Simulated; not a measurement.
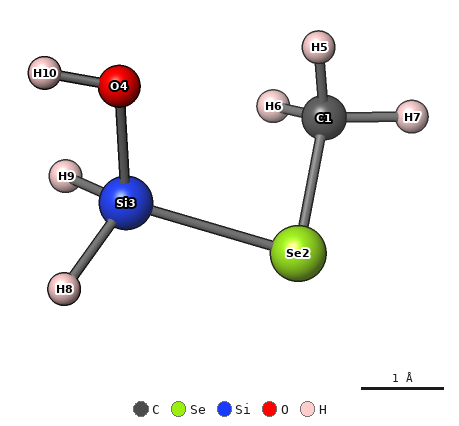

Starting structure of CH$_{6}$OSeSi (coarse preliminary run). Style: ball-and-stick. Shown from a free direction.

The start comes from a force field.

These are results of RKS PBE-D4/def2-SVP, not measurements.

Input file:
```yaml
crystal:
  periodic: [false, false, false]
  atoms:
    - {symbol: C, position_ang: [-1.192000, 1.112700, -0.553400]}
    - {symbol: Se, position_ang: [-1.601100, -0.683600, -0.034000]}
    - {symbol: Si, position_ang: [0.526300, -0.984500, 0.641800]}
    - {symbol: O, position_ang: [1.691000, -0.823200, -0.690600]}
    - {symbol: H, position_ang: [-0.460800, 1.171700, -1.374200]}
    - {symbol: H, position_ang: [-0.898900, 1.761900, 0.310200]}
    - {symbol: H, position_ang: [-2.146200, 1.610500, -0.958400]}
    - {symbol: H, position_ang: [0.737600, -2.311000, 1.233600]}
    - {symbol: H, position_ang: [0.902200, 0.043500, 1.709100]}
    - {symbol: H, position_ang: [2.525000, -0.949200, -0.281100]}
basis:
  gaussian: {orbitals: def2-SVP}
hamiltonian: {xc: pbe, dispersion: d4}
relax: {f_tol: 0.03, max_steps: 200}
```

Command:
```bash
dft run in.yaml --threads 4 --pin off --events-out ev --progress --plain --max-ram 10444MiB
```

### Where does the relaxation end?

Over 10 accepted moves (11 points after the start) the energy falls by 0.340 eV. Largest force component: 3.3 eV/Å at the start, 0.016 eV/Å at the end. The line search rejected the trial step at point 8 of the run, counted from 0. H10 moves most after the best rigid fit: 0.64 Å. Largest moves by element: H 0.64 Å, Se 0.19 Å, O 0.18 Å, Si 0.15 Å, C 0.07 Å. Some distances before and after: Si3–O4 1.777 → 1.688 Å, C1–Se2 1.914 → 1.980 Å, C1–H7 1.150 → 1.106 Å, O4–H10 0.938 → 0.973 Å. Bond angles that change, for instance: Si3–O4–H10 104.1° → 113.7°, Se2–Si3–H8 112.2° → 104.6°, H6–C1–H7 103.8° → 109.6°. Among other motions, groups turn about Si3–O4 by about 55°.

History of the run:

| step | E − E(0), eV | largest force component, eV/Å | note |
| --- | --- | --- | --- |
| 0 | 0.0000 | 3.2967 |  |
| 1 | -0.1751 | 1.6811 |  |
| 2 | -0.2444 | 1.4796 |  |
| 3 | -0.3068 | 0.6499 |  |
| 4 | -0.3312 | 0.0992 |  |
| 5 | -0.3320 | 0.2046 |  |
| 6 | -0.3368 | 0.2066 |  |
| 7 | -0.3394 | 0.0935 |  |
| 8 | -0.3388 | 0.2080 | rejected |
| 9 | -0.3401 | 0.0256 |  |
| 10 | -0.3403 | 0.0416 |  |
| 11 | -0.3404 | 0.0160 |  |

Final geometry:

```xyz
10

C    -1.1710    1.1705   -0.5907
Se   -1.5708   -0.6233    0.1466
Si    0.5820   -1.0948    0.7256
O     1.5883   -0.9549   -0.6225
H    -0.3107    1.0960   -1.2812
H    -0.9614    1.8911    0.2223
H    -2.0681    1.4933   -1.1508
H     0.5352   -2.5024    1.2469
H     1.1067   -0.1564    1.7867
H     2.3529   -0.3704   -0.4798
```

After the run, drawn alike:

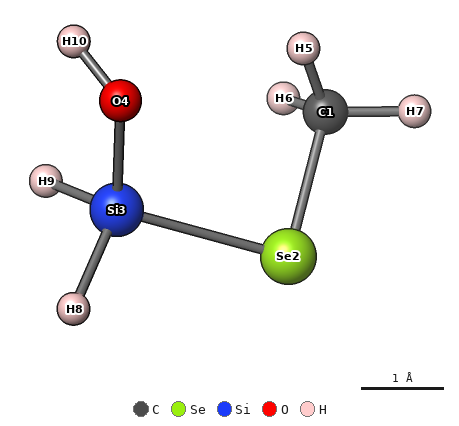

The run behind this (10 atoms in its input) needed 13 s on 4 threads of Arm Neoverse V2. The host was shared, and the program was a development build.
